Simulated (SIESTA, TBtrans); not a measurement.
# Green-function transport: 2 layers of VN(001) between V(100) leads (relaxed at zero bias, lead layers held), part 2 of 3

Which level of theory is enough for the transmission of 2 layers of VN(001) between V(100) leads (relaxed at zero bias, lead layers held)? The current runs along the third cell vector; the first and last atoms are layers of the leads.

SIESTA 5.4.2 and TBtrans 5.4.2; PBE, numerical atomic orbitals (DZP), PseudoDojo norm-conserving files converted to PSML; other levels are named step by step (the session's first sound run).

So far. Step 2 (Relaxation with the leads held): The path lists 8 of the run's 9 geometries; the energy of the last one is missing from the table. From the first geometry to the last the energy changes by -0.262 eV. Step 3 (Bulk run of the lead): SIESTA lists orbital radii in bohr. The longest on the lead's atoms, 7.34 bohr, is 3.88 Å, so two such orbitals overlap up to 7.77 Å; the nearest atoms of layers two apart are 10.68 Å apart.

### Step 4. Self-consistent junction, 0 V, case PBE, DZP, periodic

This step: PBE, numerical atomic orbitals (DZP), PseudoDojo norm-conserving files converted to PSML; periodic run of the junction (SIESTA 5.4.2).

System of this step: 2 layers of VN(001) between V(100) leads as built, then relaxed. The cell holds 20 atoms: 18 V and 2 N. Its edges and angles: a = 2.990 Å, b = 2.990 Å, c = 28.655 Å, α = 90.0°, β = 90.0°, γ = 90.0°. Regions: left electrode layer, 6 atoms (6 V); scattering region, 8 atoms (6 V and 2 N); right electrode layer, 6 atoms (6 V). The structure's axis is c.

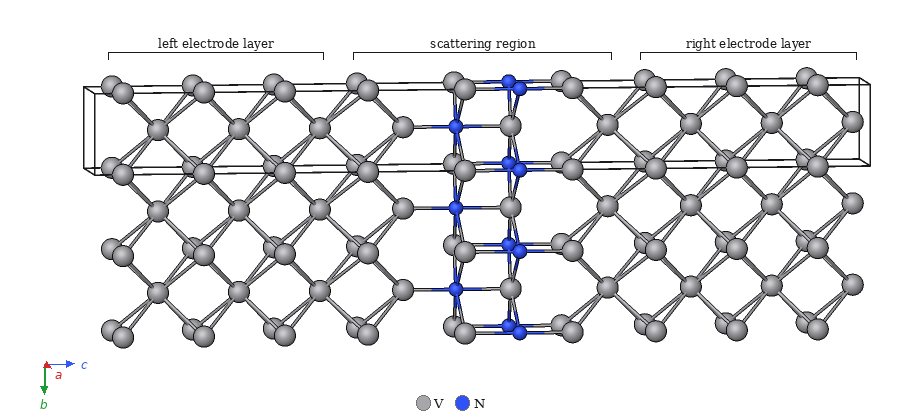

The cell of this step (vanadium grey, nitrogen blue). 1×3×1 cells are drawn. Some periodic images of atoms are drawn too.

The junction runs as a periodic cell, and its Hamiltonian is saved for the transmission.

DEV.fdf

```
SystemLabel DEV
NumberOfAtoms 20
NumberOfSpecies 2
%block ChemicalSpeciesLabel
  1 23 V
  2 7 N
%endblock ChemicalSpeciesLabel
LatticeConstant 1.0 Ang
%block LatticeVectors
  2.990000 0.000000 0.000000
  0.000000 2.990000 0.000000
  0.000000 0.000000 28.655000
%endblock LatticeVectors
AtomicCoordinatesFormat Ang
%block AtomicCoordinatesAndAtomicSpecies
  0.000000 0.000000 0.747500 1
  1.495000 1.495000 2.242500 1
  0.000000 0.000000 3.737500 1
  1.495000 1.495000 5.232500 1
  0.000000 0.000000 6.727500 1
  1.495000 1.495000 8.222500 1
  -0.000000 -0.000000 9.800052 1
  1.495000 1.495000 11.298994 1
  1.495000 1.495000 13.249338 2
  -0.000000 -0.000000 13.383842 1
  -0.000000 -0.000000 15.405352 2
  1.495000 1.495000 15.271077 1
  -0.000000 0.000000 17.356138 1
  1.495000 1.495000 18.854726 1
  0.000000 0.000000 20.432500 1
  1.495000 1.495000 21.927500 1
  0.000000 0.000000 23.422500 1
  1.495000 1.495000 24.917500 1
  0.000000 0.000000 26.412500 1
  1.495000 1.495000 27.907500 1
%endblock AtomicCoordinatesAndAtomicSpecies
XC.Functional GGA
XC.Authors PBE
PAO.BasisSize DZP
PAO.EnergyShift 0.01 Ry
PAO.SplitNorm 0.15
Mesh.Cutoff 300 Ry
ElectronicTemperature 300 K
Spin non-polarized
MaxSCFIterations 200
SCF.MustConverge true
SCF.DM.Tolerance 0.0001
SCF.H.Tolerance 0.001 eV
SCF.Mixer.Method Pulay
SCF.Mixer.Weight 0.05
SCF.Mixer.History 10
WriteMullikenPop 1
%block kgrid.MonkhorstPack
  10 0 0 0.0
  0 10 0 0.0
  0 0 2 0.0
%endblock kgrid.MonkhorstPack
%block TS.Elecs
  Left
  Right
%endblock TS.Elecs
%block TS.Elec.Left
  HS ELEC.TSHS
  DM-init bulk
  chemical-potential Left
  semi-inf-direction -A3
  electrode-position 1
  bulk true
  Eta 0.0001 eV
  Out-of-core true
  tbt.Out-of-core false
%endblock TS.Elec.Left
%block TS.Elec.Right
  HS ELEC.TSHS
  DM-init bulk
  chemical-potential Right
  semi-inf-direction +A3
  electrode-position end -1
  bulk true
  Eta 0.0001 eV
  Out-of-core true
  tbt.Out-of-core false
%endblock TS.Elec.Right
%block TS.ChemPots
  Left
  Right
%endblock TS.ChemPots
%block TS.ChemPot.Left
  mu V/2
  contour.eq
    begin
      C-Left
      T-Left
    end
%endblock TS.ChemPot.Left
%block TS.Contour.C-Left
  part circle
  from -90.0 eV + V/2 to -10 kT + V/2
  points 40
  method g-legendre
%endblock TS.Contour.C-Left
%block TS.Contour.T-Left
  part tail
  from prev to inf
  points 10
  method g-fermi
%endblock TS.Contour.T-Left
%block TS.ChemPot.Right
  mu -V/2
  contour.eq
    begin
      C-Right
      T-Right
    end
%endblock TS.ChemPot.Right
%block TS.Contour.C-Right
  part circle
  from -90.0 eV - V/2 to -10 kT - V/2
  points 40
  method g-legendre
%endblock TS.Contour.C-Right
%block TS.Contour.T-Right
  part tail
  from prev to inf
  points 10
  method g-fermi
%endblock TS.Contour.T-Right
TS.Elecs.Neglect.Principal true
TS.Contours.Eq.Pole 2.5 eV
%block TS.Contours.nEq
  neq
%endblock TS.Contours.nEq
%block TS.Contour.nEq.neq
  part line
  from -|V|/2 - 5 kT to |V|/2 + 5 kT
  delta 0.02 eV
  method mid-rule
%endblock TS.Contour.nEq.neq
Diag.ParallelOverK true
SaveElectrostaticPotential true
DM.UseSaveDM true
SolutionMethod diagon
TS.HS.Save true
```

Started as:

```bash
OMP_NUM_THREADS=1 mpirun -n 4 siesta DEV.fdf > periodic.scf0.out
```

Output:

```text
[set-up: chosen lines alone; mixer, timer, moment and ruler lines and repeats of a warning are left out throughout]
                           *  WELCOME TO SIESTA  *
reinit: Reading from file DEV.fdf
reinit: System Label: DEV
Semicore shell(s) with  8 electrons included in the valence for V
# WARNING: This information might be incomplete!
siesta: System type = bulk
initatomlists: Number of atoms, orbitals, and projectors:     20   368   340
redata: Spin configuration                          = none
redata: Mesh Cutoff                                 =   300.0000 Ry
redata: Max. number of SCF Iter                     =      200
Total number of electrons:   244.000000
siesta: k-grid: Number of k-points = 116
Attempting to read DM from file... Failed...
InitMesh: MESH = 32 x 32 x 300 = 307200
InitMesh: Mesh cutoff (required, used) =   300.000   302.931 Ry
[...]
iscf     Eharris(eV)        E_KS(eV)     FreeEng(eV)     dDmax    Ef(eV) dHmax(eV)
   scf:    1   -34688.519073   -36088.223703   -36088.260933  1.494818 -4.939080216.931813
   scf:    2   155828.288561    23740.309060    23740.286275  5.717483 -5.129155**********
   scf:    3   -34251.748048   -36539.163689   -36539.226165  5.587730 -4.918724 70.367874
   scf:    4   -36545.911612   -36661.844703   -36661.885169  0.300992 -5.007263 27.792427
   scf:    5   -36691.612520   -36681.989536   -36682.038690  0.089563 -5.082328 13.631914
   scf:    6   -36511.535533   -36632.377941   -36632.444323  0.167991 -5.399966 62.922961
   scf:    7   -36535.837088   -36601.519155   -36601.592826  0.107008 -5.551006 82.308441
   scf:    8   -36347.695593   -36635.041883   -36635.087734  0.585172 -5.749138 76.492170
   scf:    9   -36674.724162   -36700.765046   -36700.835084  0.266739 -6.152977 10.280328
   scf:   10   -36703.376936   -36702.670009   -36702.740221  0.019284 -6.149696 13.308302
   scf:   11   -36586.449156   -36673.067044   -36673.132598  0.168347 -6.048980 28.500792
   scf:   12   -36621.546882   -36678.679601   -36678.749461  0.122731 -6.321748 43.200951
   scf:   13   -36709.933887   -36706.743631   -36706.814002  0.051411 -6.277224  5.600788
   scf:   14   -36707.321100   -36707.119377   -36707.190196  0.012028 -6.277192  2.087040
   scf:   15   -36707.189274   -36707.170084   -36707.241155  0.005218 -6.277928  0.572991
   scf:   16   -36707.180406   -36707.179745   -36707.251008  0.002456 -6.278112  0.183571
   scf:   17   -36707.181011   -36707.180642   -36707.251945  0.000932 -6.278422  0.237372
   scf:   18   -36707.180319   -36707.180729   -36707.252022  0.000255 -6.278367  0.223645
   scf:   19   -36707.186101   -36707.183738   -36707.255071  0.004185 -6.282022  0.053069
   scf:   20   -36707.186543   -36707.185467   -36707.256864  0.005271 -6.285642  0.058837
   scf:   21   -36707.185539   -36707.185531   -36707.256937  0.000555 -6.286404  0.025926
   scf:   22   -36707.185561   -36707.185554   -36707.256961  0.000106 -6.286388  0.014538
   scf:   23   -36707.185654   -36707.185608   -36707.257022  0.000447 -6.286768  0.020192
   scf:   24   -36707.185737   -36707.185677   -36707.257115  0.000973 -6.287514  0.012899
   scf:   25   -36707.185706   -36707.185694   -36707.257147  0.000645 -6.287960  0.008916
   scf:   26   -36707.185697   -36707.185695   -36707.257151  0.000119 -6.288064  0.008365
   scf:   27   -36707.185697   -36707.185697   -36707.257154  0.000117 -6.288161  0.005799
   scf:   28   -36707.185698   -36707.185698   -36707.257160  0.000303 -6.288430  0.005453
   scf:   29   -36707.185693   -36707.185696   -36707.257158  0.000030 -6.288436  0.012370
   scf:   30   -36707.185699   -36707.185699   -36707.257163  0.000195 -6.288685  0.004650
   scf:   31   -36707.185699   -36707.185699   -36707.257164  0.000094 -6.288821  0.003363
   scf:   32   -36707.185699   -36707.185699   -36707.257164  0.000030 -6.288914  0.001167
   scf:   33   -36707.185699   -36707.185699   -36707.257164  0.000028 -6.288944  0.001509
   scf:   34   -36707.185699   -36707.185699   -36707.257164  0.000006 -6.288954  0.000766
SCF Convergence by DM+H criterion
max |DM_out - DM_in|         :     0.0000056409
max |H_out - H_in|      (eV) :     0.0007660346
SCF cycle converged after 34 iterations
[...]
siesta: E_KS(eV) =           -36707.1857
[...]
Max    0.625981    constrained
[...]
siesta: Final energy (eV):
siesta:  Band Struct. =   -8166.500214
siesta:       Kinetic =   15321.449615
siesta:       Hartree =    7425.360683
siesta:         Edftu =       0.000000
siesta:       Eso     =       0.000000
siesta:    Ext. field =       0.000000
siesta:         Exch. =   -5411.013753
siesta:         Corr. =    -360.080078
siesta:     Bulk bias =       0.000000
siesta:   Exch.-corr. =   -5771.093831
siesta:  Ion-electron =  -32498.195451
siesta:       Ion-ion =  -21184.706715
siesta:       Ekinion =       0.000000
siesta: D3 dispersion =       0.000000
siesta:         Total =  -36707.185699
siesta:         Fermi =      -6.288954
siesta: Atomic forces (eV/Ang):
siesta:      1    0.000000   -0.000000   -0.029402
siesta:      2    0.000000    0.000000   -0.014092
siesta:      3    0.000000   -0.000000    0.004898
siesta:      4    0.000000    0.000000    0.046091
siesta:      5   -0.000000    0.000000    0.040539
siesta:      6   -0.000000   -0.000000    0.625301
siesta:      7   -0.000000    0.000000    0.004508
siesta:      8    0.000000    0.000000   -0.079813
siesta:      9   -0.000000    0.000000   -0.047617
siesta:     10   -0.000000   -0.000000    0.130006
siesta:     11    0.000000    0.000000    0.051737
siesta:     12   -0.000000    0.000000   -0.130505
siesta:     13   -0.000000   -0.000000    0.073515
siesta:     14    0.000000   -0.000000   -0.003427
siesta:     15    0.000000    0.000000   -0.625981
siesta:     16    0.000000   -0.000000   -0.040565
siesta:     17    0.000000    0.000000   -0.046401
siesta:     18    0.000000    0.000000   -0.004836
siesta:     19   -0.000000    0.000000    0.014260
siesta:     20   -0.000000    0.000000    0.029501
siesta: ----------------------------------------
siesta:    Tot    0.000000    0.000000   -0.002284
[...]
WARNING: BASIS_ENTHALPY and BASIS_HARRIS_ENTHALPY files are deprecated. They will be removed in future releases.
[...]
Mulliken Atomic Populations:
Atom #   charge [q] valence [e]  Species
     1     0.001031   12.998969  V
     2    -0.001257   13.001257  V
     3     0.001675   12.998325  V
     4     0.001641   12.998359  V
     5    -0.007347   13.007347  V
     6     0.006684   12.993316  V
     7    -0.014001   13.014001  V
     8     0.197836   12.802164  V
     9    -0.844362    5.844362  N
    10     0.658122   12.341878  V
    11    -0.844374    5.844374  N
    12     0.658130   12.341870  V
    13     0.197833   12.802167  V
    14    -0.014022   13.014022  V
    15     0.006681   12.993319  V
    16    -0.007338   13.007338  V
    17     0.001629   12.998371  V
    18     0.001670   12.998330  V
    19    -0.001264   13.001264  V
    20     0.001030   12.998970  V
--------------------
 Total    -0.000000
[...]
Job completed
Job completed
```

The job ended after 4.4 min (4 MPI ranks of Intel Xeon Platinum 8375C at 2.90GHz (Ice Lake), shared host; peak memory 1.1 GiB).

Numbers from this step:

| Quantity | Value |
| --- | --- |
| free energy | -36707.2572 eV |
| Fermi energy | -6.289 eV |
| orbitals | 368 |
| lead step | 0.01800 eV |

The potential energy less E_F, planar mean oscillates, so the rows of the table below give means over windows of 1.53 Å about each position, cut where the curve ends. Its first 14 maxima inside the range that stand out by 2 % of the span (Å: eV): 1.5: -6.08, 3.0: -6.07, 4.5: -6.04, 6.0: -6.09, 7.5: -6.09, 9.0: -5.01, 10.5: -6.12, 12.3: -1.49, 14.3: -3.50, 16.3: -1.49, 18.1: -6.13, 19.7: -5.01, 21.2: -6.09, 22.6: -6.09. Its first 14 minima: 0.8: -20.7, 2.2: -20.6, 3.7: -20.7, 5.3: -20.7, 6.7: -20.6, 8.2: -20.6, 9.8: -20.5, 11.3: -20.8, 13.4: -29.8, 15.3: -29.8, 17.4: -20.8, 18.8: -20.5, 20.4: -20.6, 22.0: -20.6.

Electrostatic, planar mean. The potential energy less E_F, planar mean by z; means over each step:

| z (Å) | potential energy less E_F, planar mean (eV) |
| --- | --- |
| 0.77 | -12.6 |
| 2.29 | -12.6 |
| 3.82 | -12.6 |
| 5.35 | -12.6 |
| 6.88 | -12.6 |
| 8.41 | -12.2 |
| 9.95 | -12.4 |
| 11.47 | -11.6 |
| 13.00 | -15.4 |
| 14.53 | -11.5 |
| 16.06 | -9.88 |
| 17.59 | -12.6 |
| 19.12 | -12.1 |
| 20.65 | -12.5 |
| 22.18 | -12.6 |
| 23.71 | -12.7 |
| 25.24 | -12.7 |
| 26.77 | -12.7 |
| 28.30 | -15.0 |

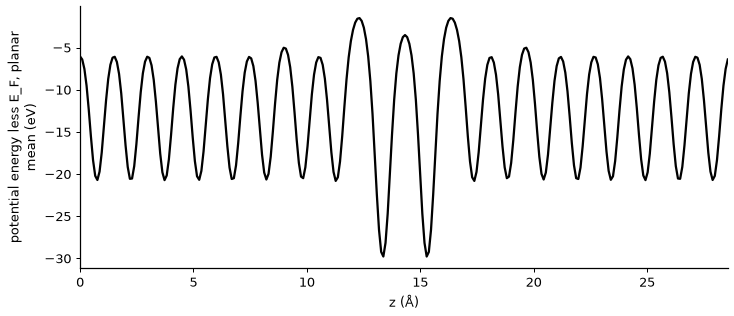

Potential energy less E_F, planar mean, plotted against z.

This run is periodic; the leads' self-energies come in only at the next step. Counted from each run's Fermi level, the end layer's on-site energies lie 0.018 eV from those of the bulk electrode, a small step on average.

### Step 5. T(E) at 0 V, case PBE, DZP, periodic

This step: PBE, numerical atomic orbitals (DZP), PseudoDojo norm-conserving files converted to PSML; Hamiltonian of the periodic cell between leads' self-energies (TBtrans 5.4.2).

T(E) comes from the Green function of the saved Hamiltonian with both leads attached, energy by energy.

TBT.fdf

```
TS.Voltage 0 eV
TBT.HS DEV.TSHS
%block TBT.k
  18 0 0 0.0
  0 18 0 0.0
  0 0 1 0.0
%endblock TBT.k
%block TBT.Contour.line
  from -1.02 eV to 1.02 eV
  delta 0.04 eV
  method mid-rule
%endblock TBT.Contour.line
TBT.T.Bulk true
TBT.DOS.Gf true
TBT.T.Eig 0
TBT.Elecs.Eta 0.0001 eV
%include DEV.fdf
```

Started as:

```bash
OMP_NUM_THREADS=1 mpirun -n 4 tbtrans TBT.fdf > periodic.tbt0.out
```

Output:

```text
[set-up: chosen lines alone; mixer, timer, moment and ruler lines and repeats of a warning are left out throughout]
                           *  WELCOME TO TBtrans  *
reinit: Reading from file TBT.fdf
reinit: System Label: DEV
tbt: Number of transport k-points = 164
tbt: Electronic temperature (reference)             =  300.0000 K
tbt: No applied bias
tbt:           >> Electrodes <<
tbt: >> Left
tbt:   Chemical shift                               =    0.000000 eV
tbt:   Electronic temperature                       =  300.000000 K
tbt:   Electrode self-energy imaginary Eta          =  0.1000E-03 eV
tbt: >> Right
tbt:   Chemical shift                               =    0.000000 eV
tbt:   Electronic temperature                       =  300.000000 K
tbt:   Electrode self-energy imaginary Eta          =  0.1000E-03 eV
ts:              >> TBtrans contour <<
 Left principal cell is perfect!
 Right principal cell is perfect!
Region (8): [A]-device
  [ 7 -- 14 ]
  [ 1 -- 6 ]
  [ 15 -- 20 ]
  [ 10 -- 14 ]
Region (2): [TRI] device region
tbt: [memory] sum of electrode and sparse: 10.927 MB
tbt: Estimated file size of DEV.TBT.nc: 11.848 MB
[...]
Currents (ensure entire Fermi function window):
Left -> Right, V [V] / I [A]:  0.00000     V /  0.00000     A
Left -> Right, V [V] / P [W]:  0.00000     V /  0.00000     W
```

The job ended after 5.7 min (4 MPI ranks; peak memory 0.29 GiB).

Numbers from this step:

* transmission at the Fermi level: 0.5290
* open channels of the lead: 2.537
* conductance: 0.5359 G₀
* conductance per area: 4.64e14 S/m²

One spin. Table of transmission by energy, zero at the Fermi level:

| energy (eV) | transmission |
| --- | --- |
| -1.000 | 0.434 |
| -0.960 | 0.445 |
| -0.920 | 0.405 |
| -0.800 | 0.363 |
| -0.720 | 0.379 |
| -0.600 | 0.373 |
| -0.520 | 0.413 |
| -0.400 | 0.414 |
| -0.320 | 0.398 |
| -0.200 | 0.567 |
| -0.120 | 0.549 |
| 0.000 | 0.529 |
| 0.040 | 0.559 |
| 0.120 | 0.535 |
| 0.200 | 0.519 |
| 0.320 | 0.431 |
| 0.400 | 0.405 |
| 0.480 | 0.280 |
| 0.600 | 0.368 |
| 0.720 | 0.434 |
| 0.760 | 0.444 |
| 0.800 | 0.429 |
| 0.880 | 0.370 |
| 1.000 | 0.381 |

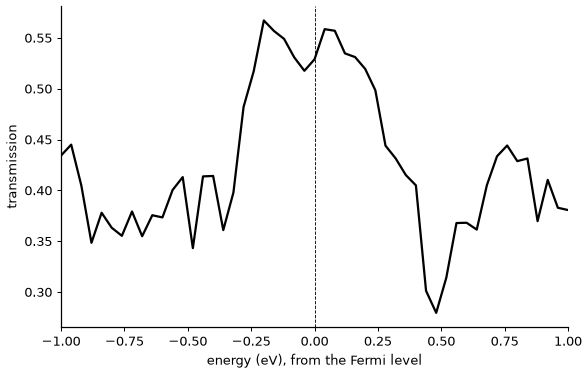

Transmission, plotted against energy.

At the mean Fermi level; k in fractions of b1, b2. Transmission by k, the first 40 of 164 rows:

| k1 | k2 | weight | t |
| --- | --- | --- | --- |
| -0.4444 | 0 | 0.006173 | 0.5566 |
| -0.3889 | 0 | 0.006173 | 0.923 |
| -0.3333 | 0 | 0.006173 | 1.155 |
| -0.2778 | 0 | 0.006173 | 1.807 |
| -0.2222 | 0 | 0.006173 | 1.588 |
| -0.1667 | 0 | 0.006173 | 1.492 |
| -0.1111 | 0 | 0.006173 | 0.003214 |
| -0.05556 | 0 | 0.006173 | 0.00331 |
| 0 | 0 | 0.003086 | 0.003651 |
| 0.5 | 0 | 0.003086 | 0.4609 |
| -0.4444 | 0.05556 | 0.006173 | 0.9638 |
| -0.3889 | 0.05556 | 0.006173 | 1.037 |
| -0.3333 | 0.05556 | 0.006173 | 1.113 |
| -0.2778 | 0.05556 | 0.006173 | 0.9069 |
| -0.2222 | 0.05556 | 0.006173 | 0.899 |
| -0.1667 | 0.05556 | 0.006173 | 0.9969 |
| -0.1111 | 0.05556 | 0.006173 | 0.4461 |
| -0.05556 | 0.05556 | 0.006173 | 0.003912 |
| 0 | 0.05556 | 0.006173 | 0.00331 |
| 0.05556 | 0.05556 | 0.006173 | 0.003912 |
| 0.1111 | 0.05556 | 0.006173 | 0.4461 |
| 0.1667 | 0.05556 | 0.006173 | 0.9969 |
| 0.2222 | 0.05556 | 0.006173 | 0.899 |
| 0.2778 | 0.05556 | 0.006173 | 0.9069 |
| 0.3333 | 0.05556 | 0.006173 | 1.113 |
| 0.3889 | 0.05556 | 0.006173 | 1.037 |
| 0.4444 | 0.05556 | 0.006173 | 0.9638 |
| 0.5 | 0.05556 | 0.006173 | 0.9378 |
| -0.4444 | 0.1111 | 0.006173 | 1.538 |
| -0.3889 | 0.1111 | 0.006173 | 1.373 |
| -0.3333 | 0.1111 | 0.006173 | 0.9836 |
| -0.2778 | 0.1111 | 0.006173 | 0.1436 |
| -0.2222 | 0.1111 | 0.006173 | 0.1209 |
| -0.1667 | 0.1111 | 0.006173 | 0.3121 |
| -0.1111 | 0.1111 | 0.006173 | 0.6602 |
| -0.05556 | 0.1111 | 0.006173 | 0.4461 |
| 0 | 0.1111 | 0.006173 | 0.003214 |
| 0.05556 | 0.1111 | 0.006173 | 0.4461 |
| 0.1111 | 0.1111 | 0.006173 | 0.6602 |
| 0.1667 | 0.1111 | 0.006173 | 0.3121 |

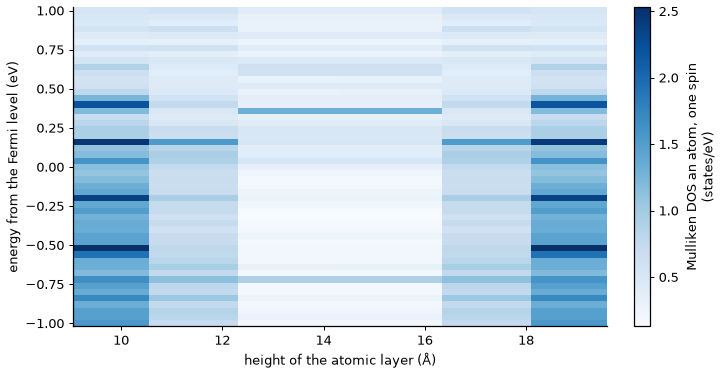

Mulliken DOS an atom, one spin over height of the atomic layer and energy from the Fermi level.

One spin. Open channels of the lead against energy, zero at the Fermi level:

| energy (eV) | open channels of the lead |
| --- | --- |
| -1.000 | 1.92 |
| -0.800 | 2.13 |
| -0.600 | 2.10 |
| -0.400 | 2.28 |
| -0.200 | 2.82 |
| 0.000 | 2.54 |
| 0.200 | 2.03 |
| 0.400 | 1.29 |
| 0.600 | 1.17 |
| 0.800 | 1.08 |
| 1.000 | 1.01 |

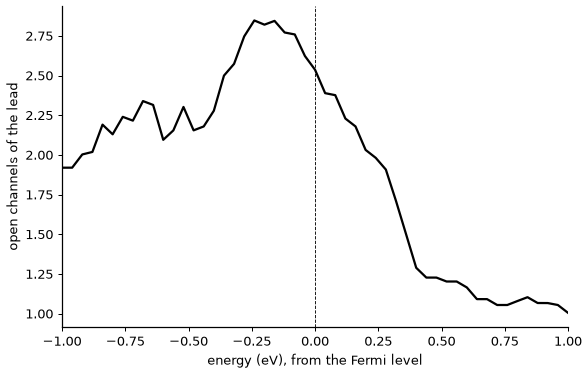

Open channels of the lead, plotted against energy.

One spin; device region. The density of states, device by energy, zero at the Fermi level; read off at these points:

| energy (eV) | density of states, device (states/eV) |
| --- | --- |
| -1.000 | 5.42 |
| -0.840 | 6.57 |
| -0.720 | 9.15 |
| -0.680 | 4.76 |
| -0.520 | 7.62 |
| -0.400 | 4.66 |
| -0.240 | 5.18 |
| -0.200 | 7.78 |
| -0.080 | 4.47 |
| 0.000 | 5.12 |
| 0.080 | 5.82 |
| 0.160 | 10.0 |
| 0.240 | 5.27 |
| 0.360 | 8.62 |
| 0.400 | 7.25 |
| 0.520 | 3.85 |
| 0.680 | 3.94 |
| 0.840 | 3.49 |
| 1.000 | 3.87 |

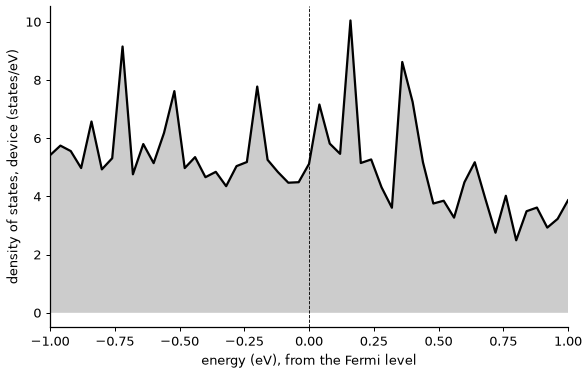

Density of states, device, plotted against energy.

The conductance is 0.536 G0. By hand: With G0 = 2e²/h = 77.48 µS, G = 0.536 × 77.48 µS = 41.5 µS, a resistance of 24.1 kΩ a cell. Per area that is a resistance of 0.00215 Ω µm², or 1.70 fΩ m² once the contact resistance of the lead's 2.526 channels (thermal mean) is taken off.

[end of part 2 of 3]

[Logs are printed without paths, hosts, clocks, repeated set-up lines and the standing remarks that a program may print on its own settings, such as how far it seeks lower states.]

[Hosts, paths, dates, database ids (printed as entryN), source tags and the programs' standing remarks are cut or masked in the printed files.]

[The hand estimate by Mott's formula is printed only where it lies within 25 % of the full integral.]
